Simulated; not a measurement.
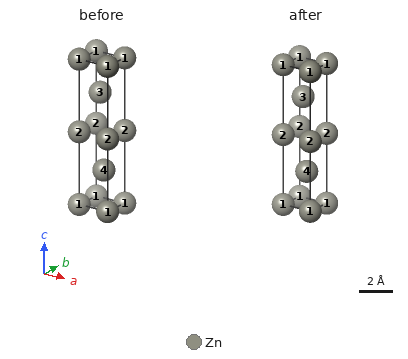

The structure of crystalline Zn (built on the dhcp_194 type) (coarse preliminary run) before (left) and after (right) a relaxation, at one scale.

The picture is a spheres-only view of the cell of the calculation, seen slightly off an axis.

Case: dhcp type (P6_3/mmc, No. 194).

Level of theory: DFT r2SCAN, scalar-relativistic, plane waves, PAW. Set-up: plane-wave cutoff 500 eV; k-point mesh 9 × 9 × 2; occupations gaussian; smearing width 0.1 eV; no spin polarisation; cell and atoms relaxed; force threshold 0.04 eV/Å; at most 70 steps.

> What changed between the two?

No atom moves by more than 0.005 Å relative to the cell. Cell: a = b 2.854 → 2.723 Å (−4.6 %), c 9.204 → 8.851 Å (−3.8 %). Volume −12.4 %. Some distances before and after: Zn1–Zn1 2.854 → 2.723 Å, Zn1–Zn3 2.830 → 2.714 Å. The space group stays P6_3/mmc (No. 194). After 4 accepted moves (6 points after the start) the energy has fallen by 0.229 eV per cell of the calculation. All forces vanish by symmetry, so only the cell relaxes. Pressure: −8.12 GPa at the start and −0.03 GPa at the end. At 2 points the geometry stayed and the basis and grid were re-selected for the new cell (energy shift of 1.1 meV per cell of the calculation at most each time).

The r2SCAN cell relaxation behind this (4 atoms in its input) took 66 s (wall time) on one thread (processor not recorded). The program was a development build.
